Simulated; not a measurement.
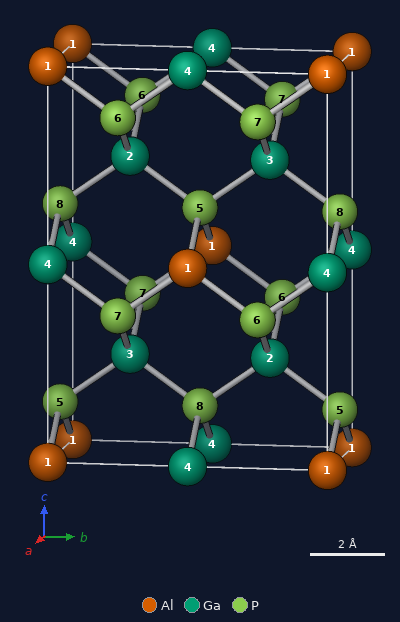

Fig. 1: The input geometry (ball-and-stick view of the cell 2 times as large as that of the calculation, set on its symmetry axes, seen slightly off an axis; atoms are numbered from 1 in the order of the input). An atom can appear more than once, as a periodic image. Near neighbours in the periodic cell (some may lie outside the picture): Al has 4 P at 2.36 Å; Ga has 4 P at 2.36 Å; P has 2 Al at 2.36 Å and 2 Ga at 2.36 Å; P has 1 Al at 2.36 Å and 3 Ga at 2.36 Å; P has 4 Ga at 2.36 Å.

**Single-point calculation, with input and output: AlGa3P4**

AlGa3P4 (Amm2, 8 atoms in the cell), computed with DFT, r2SCAN, plane waves, PAW, no spin polarisation.

The structure was built on a prototype by a generator; it need not be a known phase. The geometry comes from this level: r2SCAN. It belongs to a series of runs on one base structure; here: own cell. Figures and captions count atoms from 1; the log counts them from 0 in places.

Input:
```yaml
crystal:
  lattice:
    - [3.8623011276, 0.0, 0.0]
    - [0.0, 3.8602667611, 5.4550963311]
    - [0.0, -3.8602667611, 5.4550963311]
  atoms:
    - { symbol: Al, position: [0.0, 0.0002908353, 0.0002908353] }
    - { symbol: Ga, position: [0.5, 0.000182213, 0.4998444587] }
    - { symbol: Ga, position: [0.5, 0.4998444587, 0.000182213] }
    - { symbol: Ga, position: [0.0, 0.4998093644, 0.4998093644] }
    - { symbol: P, position: [0.5, 0.1249603748, 0.1249603748] }
    - { symbol: P, position: [0.0, 0.1248942269, 0.6250830407] }
    - { symbol: P, position: [0.0, 0.6250830407, 0.1248942269] }
    - { symbol: P, position: [0.5, 0.6249354864, 0.6249354864] }
kpoints:
  mp_grid: { grid: [6, 4, 4] }
hamiltonian:
  xc: r2scan
scf:
  occupations: { method: fixed }
  n_extra_bands: 6
output:
  forces: true
  stress: true
  eigenvalues: true
```

Run on 2 threads of Arm Neoverse V2, 24 GiB of memory available, shared host.

Command:
```bash
dft run input.yaml --threads 2 --pin off --max-ram 3686MiB --backend cpu --events-out ev --progress --plain --runs-dir out
```

The program's output:
```
scf.n_extra_bands = 6 over 31 filled bands (N_el = 62.0): the run solves 37 bands
Engine: dft, aarch64-unknown-linux-gnu
Pseudopotentials: kind: paw
Pseudopotential: Al, paw, valence charge 3, recommended cutoff 500 eV (meta_gga), Al.paw
Pseudopotential: Ga, paw, valence charge 13, recommended cutoff 500 eV (meta_gga), Ga.paw
Pseudopotential: P, paw, valence charge 5, recommended cutoff 500 eV (meta_gga), P.paw
Functional definition: r2SCAN
  parameter k0 = 0.174
  parameter k1 = 0.065
  parameter a1 = 4.9479
  exchange = r2scan_x(k0 = k0, k1 = k1, a1 = a1)
  correlation = r2scan_c
Crystal: 8 atoms, lattice volume = 162.666 Å³
Basis set: ecut = 500 eV, 4171 PW (Γ), exchange–correlation on 120×200×200 points (64 copies of the dense FFT grid, shifted against one another)
Bands: 37, of which v1, the nominal top of the filled ones, is band 31 counted from 1 (30 counted from 0)
Symmetry: 4 space group operations
Space group: Amm2 (ITA 38), of the structure as read, at distance tolerance 5.5e-5 Å
k-points: 28 of 96 (time reversal used)
Non-local potential: Al, projectors of the file, l = 0: 2, l = 1: 2, l = 2: 1
Non-local potential: Ga, projectors of the file, l = 0: 2, l = 1: 2, l = 2: 3, l = 3: 1
Non-local potential: P, projectors of the file, l = 0: 2, l = 1: 2, l = 2: 2
PAW form: soft (Blöchl's): semilocal exchange-correlation on the pseudo side does not see the compensation charge
PAW frozen core: Al, regenerated for the run's functional (the file was generated under x = pbe(κ = 0.804, μ = 0.2195149727645171), c = pbe(β = 0.06672455060314922))
PAW frozen core: Ga, regenerated for the run's functional (the file was generated under x = pbe(κ = 0.804, μ = 0.2195149727645171), c = pbe(β = 0.06672455060314922))
PAW frozen core: P, regenerated for the run's functional (the file was generated under x = pbe(κ = 0.804, μ = 0.2195149727645171), c = pbe(β = 0.06672455060314922))
PAW one-centre angular grid: Al, 302 points (default); XC on 160 Gauss nodes
PAW one-centre angular grid: Ga, 590 points (default); XC on 160 Gauss nodes
PAW one-centre angular grid: P, 302 points (default); XC on 160 Gauss nodes
Initial density: superposition of atomic densities (neutral atoms: chi_scale 0, normalization atom), corrected by the library's trained network
Initial wavefunctions: pseudopotential atomic-orbital guess
Functional: x = r2scan, c = r2scan; τ floored in thin density (d = 2e-4 eV/Å³)
SCF iter   1: F=—  HF=-14952.434240 eV  |F-HF|=—  |Δ(HF+E_count)|=         —  Δρ=7.25e-3  dr2=5.60e-2  dr2_τ=3.48e-2  ethr=1.77e-3  ⟨swp⟩=6.2  Hψ=4014  notcnv=0  defer=99
preconditioner: auto → Resta (q_TF=auto, 2.323 Å⁻¹)  ε∞=3.8  [insulator: Δε(μ)=1.825 eV  Ē_g=13.649 eV  n_scr=36 (ndim 8)  ℏωp=22.9 eV  f_vac=0.002  ε∞_Penn≈3.8]
SCF iter   2: F=—  HF=-14952.492231 eV  |F-HF|=—  |Δ(HF+E_count)|=   5.80e-2  Δρ=2.20e-3  dr2=6.13e-3  dr2_τ=2.55e-4  ethr=9.03e-5  ⟨swp⟩=3.0  Hψ=2250  notcnv=0  defer=112
SCF iter   3: F=—  HF=-14952.491108 eV  |F-HF|=—  |Δ(HF+E_count)|=   1.12e-3  Δρ=1.82e-3  dr2=3.17e-3  dr2_τ=3.81e-5  ethr=9.89e-6  ⟨swp⟩=2.0  Hψ=1915  notcnv=0  defer=112
SCF iter   4: F=—  HF=-14952.491212 eV  |F-HF|=—  |Δ(HF+E_count)|=   1.05e-4  Δρ=2.98e-4  dr2=1.49e-4  dr2_τ=3.27e-6  ethr=5.11e-6  ⟨swp⟩=2.3  Hψ=1335  notcnv=0  defer=112
SCF iter   5: F=—  HF=-14952.491209 eV  |F-HF|=—  |Δ(HF+E_count)|=   2.86e-6  Δρ=6.63e-5  dr2=8.57e-6  dr2_τ=3.61e-7  ethr=2.40e-7  ⟨swp⟩=3.0  Hψ=2087  notcnv=0  defer=111
SCF iter   6: F=—  HF=-14952.491244 eV  |F-HF|=—  |Δ(HF+E_count)|=   3.50e-5  Δρ=1.17e-5  dr2=3.68e-7  dr2_τ=4.24e-9  ethr=1.38e-8  ⟨swp⟩=2.0  Hψ=1394  notcnv=0  defer=108
SCF iter   7: F=-14952.491244 eV  HF=-14952.491244 eV  |F-HF|=4.07e-8  |Δ(HF+E_count)|=   1.63e-7  Δρ=3.81e-6  dr2=2.97e-8  dr2_τ=1.13e-9  ethr=1.61e-10  ⟨swp⟩=15.5  Hψ=6064  notcnv=0
SCF 1 converged in 7 iterations: F = -14952.491244 eV  dr2 = 2.97e-8
  greatest PAW one-centre occupation: 0.993 electrons in one spin orbital (limit 2), on the Ga atom at site 2 (counted from 0), in its partial waves of l = 2
SCF converged after 7 iterations
Free energy (F): -14952.491244 eV
Harris-Foulkes:  -14952.491244 eV  (|F-HF|=4.07e-8)
Internal energy: -14952.491244 eV  (E = F + TS)
E sigma→0 (E₀):  -14952.491244 eV
Fermi energy:    6.356093 eV
--- Per-component energies (eV) ---
  E_band       = -214.352166
  E_kinetic    = 650.308571
  E_local      = -7215.012575  (includes V_loc(G=0)·N_el)
  E_nonlocal   = 1425.006498
  E_hartree    = 3342.635396
  E_xc         = -458.480384
  E_vxc        = -470.943949  (∫ρ·V_xc dr)
  E_paw        = -8788.949391  (= ΣΔE_a)
  E_vpaw       = -1311.080844  (= ΣTr[D̂ρ^β])
  E_aug_tail   = -0.000118  (compensation charges beyond the density's cutoff)
  E_vtau       = 22.098572  (kinetic-family band-sum trace: ∫τ·v_τ [+ j·A + Jᵃ·Aᵃ] dr)
  E_ewald      = -3905.616554
  E_core_change = -2.382686  (= ΣΔE_core)
  E_smearing   = -0.000000  (= −TS)
  E_closure    = 0.000000  (closes the sum)
  Σ components = -14952.491244   (vs F -14952.491244, Δ=0.00e0)
--- Forces (eV/Å), atoms counted from 1 ---
  atom   1  Al     0.00000000     0.00000000    -0.00142366
  atom   2  Ga     0.00000000    -0.00172013    -0.00030550
  atom   3  Ga     0.00000000     0.00172013    -0.00030550
  atom   4  Ga     0.00000000     0.00000000     0.00127465
  atom   5  P      0.00000000     0.00000000     0.00093780
  atom   6  P     -0.00000000     0.00091004     0.00013939
  atom   7  P     -0.00000000    -0.00091004     0.00013939
  atom   8  P      0.00000000     0.00000000    -0.00050489
  max |Σ_I F_I| component: 4.83e-5 eV/Å
--- Stress (GPa, compression-positive) ---
        0.014425       0.000000       0.000000
        0.000000       0.021011       0.000000
        0.000000       0.000000       0.018064
  P = ⅓ Tr σ = 0.0178 GPa (0.178 kbar)
--- Band table (eV; the first three rows and the last of 28) ---
  k-point 0: bands = ["-8.6245", "-8.5755", "-8.5682", "-8.5059", "-8.5010", "-8.4983", "-8.4876", "-8.4675", "-8.4591", "-8.4340", "-8.4037", "-8.4035", "-8.4019", "-8.4005", "-8.3848", "-6.4007", "-4.4151", "-4.2613", "-3.4677", "-0.4102", "-0.3296", "0.1787", "3.7076", "3.7151", "5.2432", "5.2510", "5.3020", "5.3093", "6.3485", "6.3513", "6.3561", "8.2754", "8.4391", "8.4424", "8.6695", "9.6156", "10.7161"]
  k-point 1: bands = ["-8.6184", "-8.5759", "-8.5645", "-8.5067", "-8.5025", "-8.4982", "-8.4866", "-8.4720", "-8.4611", "-8.4303", "-8.4085", "-8.4037", "-8.4022", "-8.4012", "-8.3868", "-6.1991", "-4.8229", "-4.2477", "-3.6625", "-0.1345", "0.1883", "0.7698", "3.2470", "3.8816", "4.3364", "4.8511", "4.9600", "5.3903", "5.3945", "6.1428", "6.1438", "8.5464", "8.7416", "9.3435", "9.4895", "10.0284", "11.0607"]
  k-point 2: bands = ["-8.6115", "-8.5744", "-8.5633", "-8.5123", "-8.4991", "-8.4978", "-8.4846", "-8.4771", "-8.4640", "-8.4227", "-8.4174", "-8.4041", "-8.4024", "-8.4017", "-8.3890", "-5.7146", "-5.5199", "-4.0645", "-3.9541", "0.1654", "0.5654", "2.4268", "2.7418", "3.1267", "3.2702", "4.3237", "4.3967", "5.6400", "5.6424", "5.8017", "5.8088", "9.0144", "9.0230", "9.2078", "9.5640", "11.4995", "11.5123"]
  k-point 27: bands = ["-8.6278", "-8.6027", "-8.5841", "-8.5362", "-8.4891", "-8.4686", "-8.4656", "-8.4602", "-8.4498", "-8.4362", "-8.4220", "-8.4040", "-8.4036", "-8.3860", "-8.3849", "-4.4216", "-4.2710", "-3.4722", "-3.4721", "-0.4807", "-0.3838", "-0.3304", "0.4270", "3.7065", "3.7180", "3.7186", "3.7340", "5.2555", "5.2640", "5.3042", "5.3116", "8.2302", "8.2746", "8.3597", "8.4793", "8.4972", "9.3888"]
```

Results in brief:

```tsv
quantity	value
outcome	converged
space group (tolerance 0.01 Å)	Amm2 (38)
electrons treated	62
free energy	−14952.4912 eV
Fermi energy	6.356 eV
gap on the k-point mesh	1.87 eV
pressure	0.02 GPa
largest force (length of the vector)	0.002 eV/Å
wall time	16 s (CPU time 31 s)
peak memory	0.69 GiB
```
